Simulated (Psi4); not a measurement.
**CH$_{2}$NSn: single-point calculation (part 1 of 2)**

CH$_{2}$NSn, multiplicity 2, computed with PBE/def2-SVP, UKS, dispersion D3(BJ), core potentials def2 (Psi4 1.11).

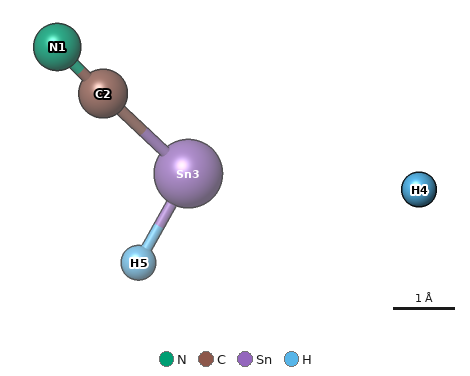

*The input geometry (ball-and-stick view, seen at a tilt; atoms are numbered from 1 in the order of the input). Sticks mark near contacts.*

## Key numbers

```csv
quantity,value
outcome,converged
total energy,−308.018182 hartree
dispersion energy,−0.002886 hartree
basis functions,64
⟨S²⟩,0.750
dipole moment,3.40 D
hardware,"1 thread of AMD EPYC (Zen 3), 192 GiB of memory available, shared host"
wall time,14 s
peak memory,0.36 GiB
```

## Input (calc.inp)
```
memory 1600 mb

molecule system {
  0 2
  N      7.84243901    -1.79503762     4.27268400
  C      7.22298678    -0.50208700     2.62937816
  Sn     6.28492673     1.73270311    -0.54970810
  H     -3.11521352     0.07218754    -2.23743573
  H      6.92629978     4.78139827     0.30766064
  units au
  symmetry c1
}

set globals {
  reference uks
}

set reference uhf
set stability_analysis follow
set max_attempts 5
energy("scf/def2-SVP")
set reference uks
set stability_analysis none
set guess read
set guess_mix false

result = energy("pbe-d3bj/def2-SVP")
```

Run as:
```bash
psi4 calc.inp calc.out -n 1
```

## The program's output
```
Psi4 1.11 release

   => Loading Basis Set <=

    Name: DEF2-SVP
    Role: ORBITAL
    Keyword: BASIS

    !!!  WARNING: ECP capability is in beta. Please check occupations closely.  !!!

         ---------------------------------------------------------
                                   SCF
                              UHF Reference
                        1 Threads,   1525 MiB Core
         ---------------------------------------------------------

  ==> Geometry <==

    Molecular point group: c1
    Full point group: C1

    Geometry (in Bohr), charge = 0, multiplicity = 2:

       Center              X                  Y                   Z               Mass
    ------------   -----------------  -----------------  -----------------  -----------------
         N            1.393645164043    -3.021945803845     4.113631716003    14.003074004430
         C            0.774192934043    -1.728995183845     2.470325876003    12.000000000000
         SN          -0.163867115957     0.505794926155    -0.708760383997   119.902201630000
         H           -9.564007365957    -1.154720643845    -2.396488013997     1.007825032230
         H            0.477505934043     3.554490086155     0.148608356003     1.007825032230

  Running in c1 symmetry.

  Rotational constants: A =      0.63514  B =      0.09605  C =      0.08503 [cm^-1]
  Rotational constants: A =  19040.91119  B =   2879.41034  C =   2549.20189 [MHz]
  Nuclear repulsion =   89.396611231102199

  Charge       = 0
  Multiplicity = 2
  Electrons    = 37
  Nalpha       = 19
  Nbeta        = 18

  ==> Algorithm <==

  SCF Algorithm Type is DF.
  DIIS enabled.
  MOM disabled.
  Fractional occupation disabled.
  Guess Type is SAD.
  Energy threshold   = 1.00e-06
  Density threshold  = 1.00e-06
  Integral threshold = 1.00e-12

  ==> Primary Basis <==

  Basis Set: DEF2-SVP
    Blend: DEF2-SVP
    Number of shells: 28
    Number of basis functions: 64
    Number of Cartesian functions: 68
    Spherical Harmonics?: true
    Max angular momentum: 2

  Core potential: DEF2-SVP
    Number of shells: 4
    Number of ECP primitives: 18
    Number of ECP core electrons: 28
    Max angular momentum: 3

   => Loading Basis Set <=

    Name: (DEF2-SVP AUX)
    Role: JKFIT
    Keyword: DF_BASIS_SCF

  ==> Integral Setup <==

  DFHelper Memory: AOs need 0.014 GiB; user supplied 1.118 GiB.
  SCF_SUBTYPE=INCORE selected. In-core MEM_DF algorithm will be used.
  Using in-core AOs.

  ==> MemDFJK: Density-Fitted J/K Matrices <==

    J tasked:                   Yes
    K tasked:                   Yes
    wK tasked:                   No
    Memory [MiB]:              1144
    Algorithm:                 Core
    Schwarz Cutoff:           1E-12
    Mask sparsity (%):       7.1777
    Fitting Condition:        1E-10

   => Auxiliary Basis Set <=

  Basis Set: (DEF2-SVP AUX)
    Blend: DEF2-UNIVERSAL-JKFIT
    Number of shells: 108
    Number of basis functions: 406
    Number of Cartesian functions: 531
    Spherical Harmonics?: true
    Max angular momentum: 5

  Minimum eigenvalue in the overlap matrix is 3.7075795505E-03.
  Reciprocal condition number of the overlap matrix is 9.5724091061E-04.
    Using symmetric orthogonalization.

  ==> Pre-Iterations <==

  SCF Guess: Superposition of Atomic Densities via on-the-fly atomic UHF (no occupation information).

   -------------------------
    Irrep   Nso     Nmo
   -------------------------
     A         64      64
   -------------------------
    Total      64      64
   -------------------------

  ==> Iterations <==

                           Total Energy        Delta E     RMS |[F,P]|

   @DF-UHF iter SAD:  -304.11670882020206   -3.04117e+02   0.00000e+00
   @DF-UHF iter   1:  -306.55820363170454   -2.44149e+00   4.84638e-03 ADIIS/DIIS
   @DF-UHF iter   2:  -306.61458927211237   -5.63856e-02   3.11984e-03 ADIIS/DIIS
   @DF-UHF iter   3:  -306.63207597693264   -1.74867e-02   8.23241e-04 ADIIS/DIIS
   @DF-UHF iter   4:  -306.63414223086141   -2.06625e-03   3.05584e-04 ADIIS/DIIS
   @DF-UHF iter   5:  -306.63447319326207   -3.30962e-04   5.37748e-05 DIIS
   @DF-UHF iter   6:  -306.63449185019999   -1.86569e-05   2.12937e-05 DIIS
   @DF-UHF iter   7:  -306.63449562192761   -3.77173e-06   8.69373e-06 DIIS
   @DF-UHF iter   8:  -306.63449662760638   -1.00568e-06   3.77835e-06 DIIS
   @DF-UHF iter   9:  -306.63449688986213   -2.62256e-07   2.21219e-06 DIIS
   @DF-UHF iter  10:  -306.63449702553220   -1.35670e-07   1.94728e-06 DIIS
   @DF-UHF iter  11:  -306.63449710193720   -7.64050e-08   1.99946e-06 DIIS
   @DF-UHF iter  12:  -306.63449678800703    3.13930e-07   1.63862e-06 DIIS
   @DF-UHF iter  13:  -306.63449630494495    4.83062e-07   5.72190e-07 DIIS
  Energy and wave function converged.

    Negative totally symmetric eigenvalue detected: -0.016680
    Wavefunction unstable!
    Lowest UHF->UHF stability eigenvalues:
       A -0.016680

    Rotating orbitals by 0.5 * pi / 2 radians along unstable eigenvector.
    Running SCF again with the rotated orbitals.
   @DF-UHF iter  14:  -306.47407486267343   -3.06474e+02   2.84613e-03 ADIIS/DIIS
   @DF-UHF iter  15:  -306.57922257545459   -1.05148e-01   1.47529e-03 ADIIS/DIIS
   @DF-UHF iter  16:  -306.61469417921467   -3.54716e-02   8.12609e-04 ADIIS/DIIS
   @DF-UHF iter  17:  -306.63063326523411   -1.59391e-02   3.93933e-04 ADIIS/DIIS
   @DF-UHF iter  18:  -306.63325538337773   -2.62212e-03   2.48901e-04 ADIIS/DIIS
   @DF-UHF iter  19:  -306.63472666433449   -1.47128e-03   1.39262e-04 ADIIS/DIIS
   @DF-UHF iter  20:  -306.63537622304267   -6.49559e-04   6.58186e-05 DIIS
   @DF-UHF iter  21:  -306.63551279832490   -1.36575e-04   3.49082e-05 DIIS
   @DF-UHF iter  22:  -306.63555289431741   -4.00960e-05   1.95751e-05 DIIS
   @DF-UHF iter  23:  -306.63556191630249   -9.02199e-06   1.26702e-05 DIIS
   @DF-UHF iter  24:  -306.63556530875371   -3.39245e-06   7.95574e-06 DIIS
   @DF-UHF iter  25:  -306.63556751296971   -2.20422e-06   4.41435e-06 DIIS
   @DF-UHF iter  26:  -306.63556820569295   -6.92723e-07   2.73611e-06 DIIS
   @DF-UHF iter  27:  -306.63556835675689   -1.51064e-07   2.33646e-06 DIIS
   @DF-UHF iter  28:  -306.63556847423581   -1.17479e-07   2.14624e-06 DIIS
   @DF-UHF iter  29:  -306.63556867093672   -1.96701e-07   1.89090e-06 DIIS
   @DF-UHF iter  30:  -306.63556891855444   -2.47618e-07   1.52189e-06 DIIS
   @DF-UHF iter  31:  -306.63556916916082   -2.50606e-07   7.52154e-07 DIIS
    Wavefunction stable under totally symmetric rotations.
    Lowest totally symmetric eigenvalue: 0.021473
    Lowest UHF->UHF stability eigenvalues:
       A 0.021473

    Stability analysis over.

  ==> Post-Iterations <==

   @Spin Contamination Metric:   2.448428525E-01
   @S^2 Expected:                7.500000000E-01
   @S^2 Observed:                9.948428525E-01
   @S   Expected:                5.000000000E-01
   @S   Observed:                5.000000000E-01

    Orbital Energies [Eh]
    ---------------------

    Alpha Occupied:

       1A    -15.576096     2A    -11.251784     3A     -5.899756
       4A     -4.092763     5A     -4.086412     6A     -4.081225
       7A     -1.360883     8A     -1.356332     9A     -1.350966
      10A     -1.350420    11A     -1.343607    12A     -1.198225
      13A     -0.718886    14A     -0.575879    15A     -0.510806
      16A     -0.506606    17A     -0.478146    18A     -0.471520
      19A     -0.346575

    Alpha Virtual:

      20A     -0.021375    21A      0.107069    22A      0.130461
      23A      0.207345    24A      0.210136    25A      0.229988
      26A      0.329646    27A      0.343187    28A      0.360579
      29A      0.466216    30A      0.540234    31A      0.560138
      32A      0.565606    33A      0.576106    34A      0.605221
      35A      0.684342    36A      0.772732    37A      0.786564
      38A      0.880173    39A      0.902111    40A      0.968099
      41A      1.132215    42A      1.136293    43A      1.233148
      44A      1.413318    45A      1.588604    46A      1.588671
      47A      1.588865    48A      1.745555    49A      1.767219
      50A      1.907307    51A      1.911105    52A      1.973935
      53A      1.995450    54A      2.108746    55A      2.607449
      56A      2.607962    57A      2.864882    58A      3.224783
      59A      3.228537    60A      3.700428    61A     14.912844
      62A     15.144503    63A     15.962582    64A     52.473486

    Beta Occupied:

       1A    -15.576807     2A    -11.251229     3A     -5.899751
       4A     -4.092736     5A     -4.086426     6A     -4.081221
       7A     -1.360871     8A     -1.356284     9A     -1.350986
      10A     -1.350404    11A     -1.343599    12A     -1.199340
      13A     -0.718299    14A     -0.576524    15A     -0.510739
      16A     -0.479178    17A     -0.472452    18A     -0.346421

    Beta Virtual:

      19A     -0.021837    20A      0.065842    21A      0.106947
      22A      0.130824    23A      0.201919    24A      0.216011
      25A      0.229887    26A      0.330871    27A      0.342166
      28A      0.364005    29A      0.466321    30A      0.540964
      31A      0.552120    32A      0.574976    33A      0.604388
      34A      0.684358    35A      0.748661    36A      0.776487
      37A      0.788536    38A      0.879838    39A      0.902285
      40A      0.968473    41A      1.130338    42A      1.135135
      43A      1.233264    44A      1.413264    45A      1.719323
      46A      1.719394    47A      1.719583    48A      1.745692
      49A      1.767325    50A      1.908544    51A      1.912314
      52A      1.973954    53A      1.995617    54A      2.108781
      55A      2.605696    56A      2.606219    57A      2.864948
      58A      3.224329    59A      3.227964    60A      3.700044
      61A     14.912816    62A     15.144547    63A     15.962577
      64A     52.473489

    Final Occupation by Irrep:
              A
    DOCC [    18 ]
    SOCC [     1 ]
    NA   [    19 ]
    NB   [    18 ]

  @DF-UHF Final Energy:  -306.63556916916082

   => Energetics <=

    Nuclear Repulsion Energy =             89.3966112311021988
    One-Electron Energy =                -679.4541799403161804
    Two-Electron Energy =                 283.4219995400532071
    Total Energy =                       -306.6355691691608172

  UHF NO Occupations:
  HONO-2 :   17  A 1.9991603
  HONO-1 :   18  A 1.8706737
  HONO-0 :   19  A 1.0000000
  LUNO+0 :   20  A 0.1293263
  LUNO+1 :   21  A 0.0008397
  LUNO+2 :   22  A 0.0003946
  LUNO+3 :   23  A 0.0001391

Computation Completed

Properties will be evaluated at   0.000000,   0.000000,   0.000000 [a0]

Properties computed using the SCF density matrix

 Multipole Moments:

 ------------------------------------------------------------------------------------
     Multipole            Electronic (a.u.)      Nuclear  (a.u.)        Total (a.u.)
 ------------------------------------------------------------------------------------

 L = 1.  Multiply by 2.5417464519 to convert [e a0] to [Debye]
 Dipole X            :         -2.0797833            1.7090958           -0.3706875
 Dipole Y            :         18.9742298          -18.0003339            0.9738958
 Dipole Z            :        -26.9233841           25.7767692           -1.1466149
 Magnitude           :                                                    1.5493896
```
